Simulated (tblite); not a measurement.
# Relaxed scan of C$_{7}$H$_{11}$ (charge +1)

System: C$_{7}$H$_{11}$, charge +1, SMILES [CH+]1C[C@H]2CC[C@@H]1C2.
Method: GFN2-xTB relaxed scan under a harmonic restraint, gas phase (tblite 0.8.0).

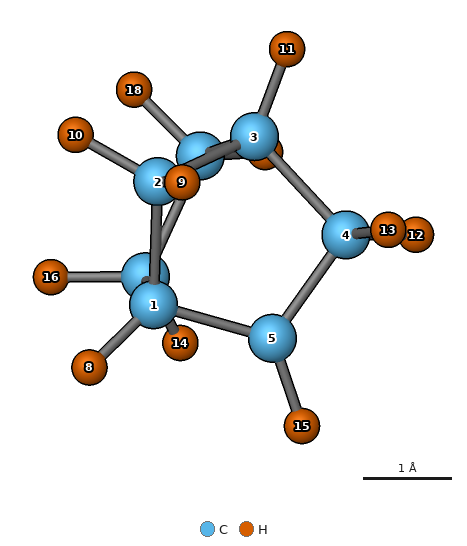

The structure (ball-and-stick view, seen at a tilt; atoms are numbered from 1 in the order of the input). Bond lengths as drawn: C–C 1.43 to 1.61 Å and C–H 1.08 to 1.10 Å.

## The input
```
{"job": {"xc": "GFN2-xTB", "basis": "xTB", "coordinate": [["d", [13, 4], 1], ["d", [13, 0], -1]], "kind": "drive"}, "charge": 1, "multiplicity": 1}
C     -0.019183    -1.255667    -0.218370
C      1.433449    -1.053505     0.203285
C      1.348704     0.468493     0.327429
C      0.678676     0.845423    -1.006629
C     -0.303516    -0.211862    -1.150264
C     -0.788923    -0.396775     0.898552
C      0.230562     0.637312     1.364428
H     -0.417394    -2.252289    -0.362297
H      2.128036    -1.389401    -0.565202
H      1.671756    -1.549082     1.140280
H      2.271425     0.995766     0.545575
H      0.289317     1.861409    -1.082156
H      1.401811     0.727249    -1.825633
H     -1.755249     0.014994     0.610814
H     -1.170070    -0.172133    -1.793609
H     -1.009122    -1.155880     1.652017
H     -0.169200     1.649614     1.381159
H      0.602843     0.404028     2.361910
```

The first line tells a small driver script what to run in tblite; the rest is the geometry in Å.

Run on 1 CPU thread, shared host.

Run as:
```bash
OMP_NUM_THREADS=1 python <driver script> task.json out
```

## Log
```
point  coordinate     E/eV
  0      0.130     -547.77634
  1      0.283     -547.72255
  2      0.433     -547.65164
  3      0.582     -547.55648
  4      0.726     -547.42981
  5      0.865     -547.26256
  6      1.003     -547.04544
  7      1.222     -547.14029
```

## Results in brief

| quantity | value |
| --- | --- |
| outcome | converged |
| wall time | 1.4 s |
| peak memory | 0.19 GiB |

Hardware used: one thread of Arm Neoverse V1. The machine was shared with other jobs.
